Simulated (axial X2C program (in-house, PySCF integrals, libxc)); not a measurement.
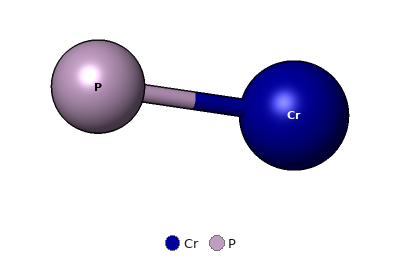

Figure 1. The molecule at the reference distance of 2.206 Å.

# CrP⁻: relativistic diatomic calculation

- system: CrP⁻, single determinant with M_S = 2 and |Λ| = 1.
- method: TPSSh, spin-free X2C-1e, Cr dyall-acv3z, P dyall-av3z (cores contracted) (axial X2C program (in-house, PySCF integrals, libxc))

### Input
```
{"zs": [24, 15], "q": -1, "bas": ["dyall-acv3z", "dyall-av3z"], "levels": ["PBE0", "HF", "TPSSh"], "cc": true, "r0": 2.13, "thr": -2.0, "nmax": 90, "npts": 10, "nst": 2, "ntry": 6}
```

The line is the task of a batch: nuclear charges, charge, bases, the levels to run, a first guess of the distance and further settings. This report covers TPSSh without spin-orbit coupling. The log is that of the reference distance 2.206 Å.

The run was one of a batch that the task file lists, launched with:
```bash
python <driver script> task.json out
```

### Log
```
spin-free X2C-1e  TPSSh
basis functions 186  fitting functions 1015  grid points 5081
iter        total energy     max residual
   1      -1393.044039185     3.33e-02
   2      -1393.044370454     1.28e-02
   3      -1393.045769184     1.11e-02
   4      -1393.045893968     3.84e-03
   5      -1393.046220218     4.75e-03
   6      -1393.046291301     1.80e-03
   7      -1393.046303646     3.98e-04
   8      -1393.046307293     4.00e-04
   9      -1393.046310923     4.35e-04
  10      -1393.046311935     7.36e-05
  11      -1393.046312169     3.76e-05
  12      -1393.046312243     4.37e-05
  13      -1393.046312253     1.03e-05
converged
one-electron -2099.11205689  Coulomb 692.33671326  exact exchange -7.07234267  xc functional -65.55574106  nuclear repulsion 86.35711511
```

### The points of the curve

```csv
R (Å),E (hartree),"dipole (D; origin at the first atom, positive when the second is positive)",highest filled (eV),lowest empty (eV)
2.074,−1393.044426,−7.00,1.00,1.53
2.140,−1393.046389,−7.37,0.99,1.52
2.206,−1393.046312,−7.71,0.98,1.51
2.283,−1393.044356,−8.08,0.97,1.51
2.360,−1393.041004,−8.42,0.97,1.51
```

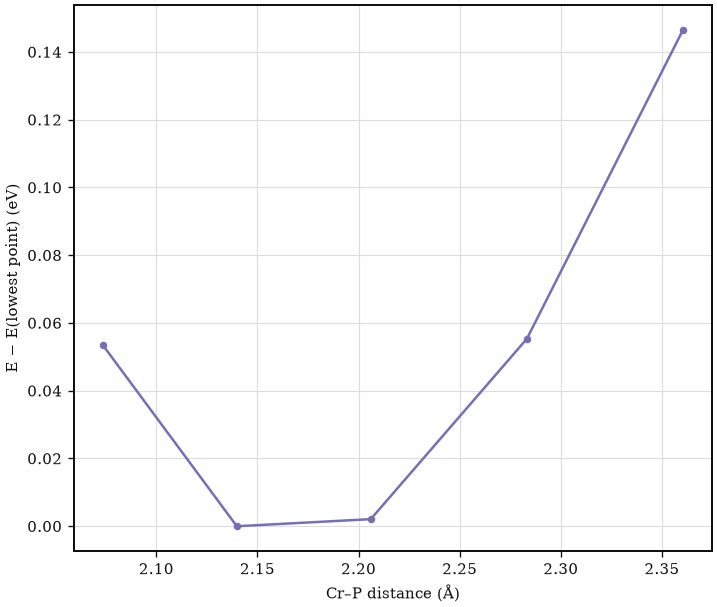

Figure 2. Energy at 5 bond lengths, for one set of occupations held fixed; the line joins the points. A polynomial of degree 3 through 5 points gives rₑ = 2.169 Å, ωₑ = 392.8 cm⁻¹ and Bₑ = 0.1847 cm⁻¹. The minimum lies 2.41 eV below Cr + P⁻, each computed as one determinant at the same level.

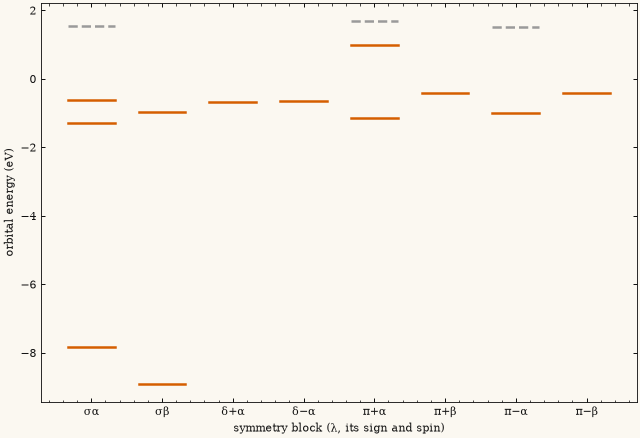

Figure 3. Orbital energies near the frontier at 2.21 Å, filled (solid) and empty (dashed); a label such as π−α means λ = −1 and α spin. The highest filled orbital (π+α; 49 % P p, 37 % Cr p) lies at 0.98 eV, the lowest empty one (π−α; 62 % Cr p, 30 % P p) at 1.51 eV. A filled level above zero is held only by the finite basis .

### Results in brief

- outcome: converged; a filled level lies above zero
- bond length rₑ: 2.169 Å
- ωₑ: 392.8 cm⁻¹
- energy at the minimum: −1393.04657 hartree
- depth below the fragments: 2.41 eV
- largest ⟨S²⟩ along the curve: 7.01
- hardware: 1 thread of Arm Neoverse N1, 98 GiB of memory available, shared host
- wall time: 22 s
- peak memory: 0.77 GiB

### Notes

The highest filled level (TPSSh, up to 1.00 eV) lies above zero. That is common for anions, where the functional's self-interaction leaves the outer electrons unbound; only the finite basis holds them, so such levels depend on it. ⟨S²⟩ reaches 7.01 where a pure state of this multiplicity has 6.00, so the determinant is spin-contaminated. To bear in mind: 5 of the 10 points asked for were kept.
